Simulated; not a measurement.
**MoHO$_{2}$F$_{3}$: single-point calculation**

System: MoHO$_{2}$F$_{3}$, SMILES [O]=[Mo]([OH])([F])([F])[F].
Method: HF/def2-SVP, RHF, core potentials def2-SVP.

The geometry comes from this level: PBE0-D4/def2-TZVP.

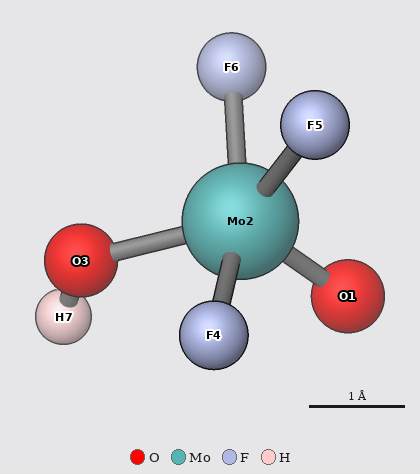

**Figure 1.** The structure as given in the input (ball-and-stick view, seen at a tilt; atoms are numbered from 1 in the order of the input). Sticks mark near contacts.

Input file:
```yaml
crystal:
  periodic: [false, false, false]
  atoms:
    - symbol: O
      position_ang: [-1.375200, -0.627600, 0.834900]
    - symbol: Mo
      position_ang: [-0.273700, 0.170500, -0.086500]
    - symbol: O
      position_ang: [1.386300, -0.601500, 0.157000]
    - symbol: F
      position_ang: [-0.420900, -0.734000, -1.692900]
    - symbol: F
      position_ang: [-1.066000, 1.543700, -1.033900]
    - symbol: F
      position_ang: [0.232800, 1.536700, 1.052200]
    - symbol: H
      position_ang: [1.578000, -1.355600, 0.723500]
basis:
  gaussian:
    orbitals: def2-SVP
magnetization:
  spin_polarized: false
hamiltonian:
  xc: hf
accuracy: high
output:
  orbitals: {seedname: orbitals}
```

Hardware: 1 thread of Arm Neoverse V1, 24 GiB of memory available, shared host.

Command:
```bash
dft run job.yaml --threads 1 --pin off --max-ram 2610MiB --events-out events.jsonl --progress --plain --runs-dir runs
```

Output:
```
Functional definition: HF
  name "HF"
  exchange = exact_x
  correlation = 0
2343 factors; integrals over basis functions are off by at most 8.4e-9 eV
mean field evaluation 1: about -14024.0130 eV, gradient 8.3e1 eV
mean field evaluation 2: about -14024.2088 eV, gradient 8.3e1 eV
mean field evaluation 4: about -14036.6910 eV, gradient 1.7e1 eV
mean field evaluation 8: about -14037.2002 eV, gradient 1.1e0 eV
mean field evaluation 16: about -14037.2050 eV, gradient 2.1e-8 eV
mean field -14037.20499944 eV, -515.8577689703 hartree, gradient 3.0e-8 eV, S^2 0.000000; 0 other end points of the search recorded, 0 dependent functions left out
reference -14037.20499944 eV, -515.8577689703 hartree; 29, 29 occupied and 77, 77 virtual orbitals, 2343 factors
Total energy: -14037.20499944 eV, -515.8577689703 hartree
```

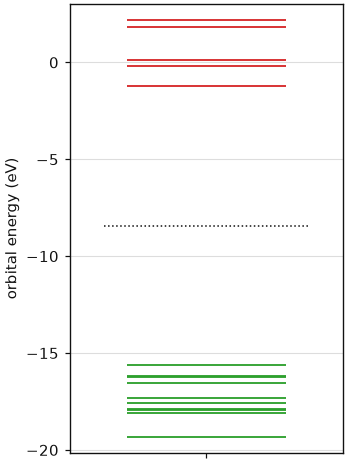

**Figure 2.** Orbital energies near the frontier; the dotted line parts filled from empty levels, and levels within 0.02 eV of each other stand side by side. Highest filled −15.61 eV, lowest empty −1.24 eV, 14.37 eV apart.

Key numbers:

| quantity | value |
| --- | --- |
| outcome | converged |
| total energy | −515.857769 hartree |
| basis functions | 106 |
| SCF solution under orbital rotations | stable |
| HOMO | −15.61 eV |
| LUMO | −1.24 eV |
| wall time | 5.1 s |
| peak memory | 0.35 GiB |
